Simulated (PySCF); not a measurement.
# Atomic calculation, with input and output: Sn²⁷⁺

Sn²⁷⁺, configuration 1s2 2s2 2p6 3s2 3p6 3d5, multiplicity 6. Computed at this level: unrestricted PBE0, even-tempered 17s11p8d4f3g, non-relativistic, point nucleus (PySCF).

**The input**
```python
from pyscf import gto, scf, dft, mp, cc
mol = gto.M(atom="Sn 0 0 0", charge=27, spin=5, symmetry="D2h",
            basis=gto.etbs([(0, 17, 3.4, 2.5), (1, 11, 4.4, 2.5), (2, 8, 4.4, 2.5), (3, 4, 18, 2.7), (4, 3, 27, 2.7)]))
mf = dft.UKS(mol, xc="PBE0")
mf.irrep_nelec = {'Ag': (5, 3), 'B1g': (1, 0), 'B2g': (1, 0), 'B3g': (1, 0), 'B1u': (2, 2), 'B2u': (2, 2), 'B3u': (2, 2)}
mf.kernel()
```

The script is an equivalent of what the driver set up; the driver started from orbitals of its own, so the log can be shorter than this script's would be, and it computed the properties (radii, ⟨L²⟩, response) afterwards. It held the occupations shell by shell, which the script's counts by irreducible representation don't always enforce.

**Log (extracts)**
```
damping factor = 0
level_shift factor = 0
DIIS = <class 'pyscf.scf.diis.CDIIS'>
diis_start_cycle = 1
diis_space = 10
diis_damp = 0
SCF conv_tol = 1e-09
SCF conv_tol_grad = None
number electrons alpha = 14  beta = 9
XC functionals = PBE0
    C. Adamo and V. Barone.,  J. Chem. Phys. 110, 6158 (1999)
    M. Ernzerhof and G. E. Scuseria.,  J. Chem. Phys. 110, 5029 (1999)
cycle= 1 E= -5577.34650075298  delta_E= -0.00617  |g|= 0.013  |ddm|= 0.0387
cycle= 2 E= -5577.34650244253  delta_E= -1.69e-06  |g|= 0.000562  |ddm|= 0.0008
cycle= 3 E= -5577.34650244751  delta_E= -4.98e-09  |g|= 9.8e-05  |ddm|= 3.76e-05
cycle= 4 E= -5577.34650244764  delta_E= -1.26e-10  |g|= 3.93e-06  |ddm|= 4.3e-06
converged SCF energy = -5577.34650244764  <S^2> = 8.7502201  2S+1 = 6.0000734
```

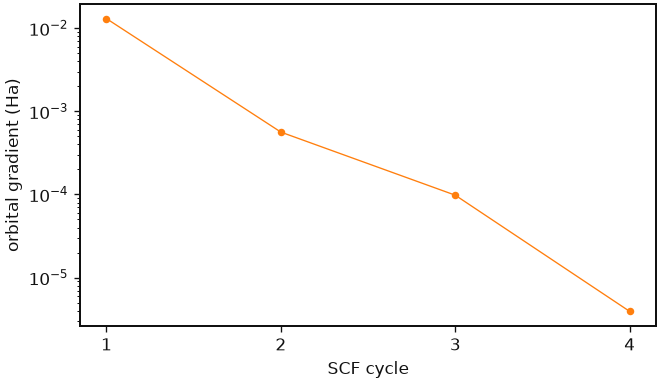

Fig. 1: Convergence: orbital gradient against the SCF cycle. The residual falls at every step. It goes from 0.013 to 3.9×10⁻⁶ in 4 steps.

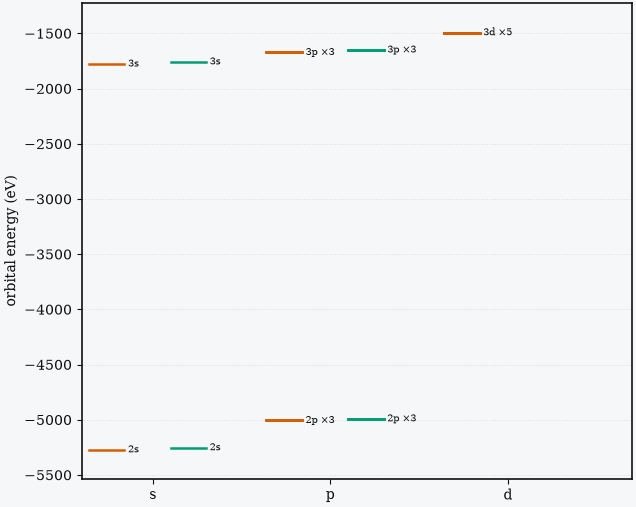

Fig. 2: Orbital energies of the mean field, from the top down to −5270 eV, by angular momentum, α spin at the left of each column and β at the right; ×n counts the orbitals under one label. The highest filled orbital is 3d α at −1492 eV, the lowest empty one d β at −1450 eV.

**Summary**

- outcome: converged
- total energy: −5577.3465 hartree
- kinetic energy: 5576.0976 hartree
- ⟨S²⟩: 8.750
- SCF iterations: 4
- hardware: 1 CPU thread, shared host
- CPU time: 4.1 s (integrals apart)

**Remarks**

Relativity is left out, which matters for an atom this heavy.
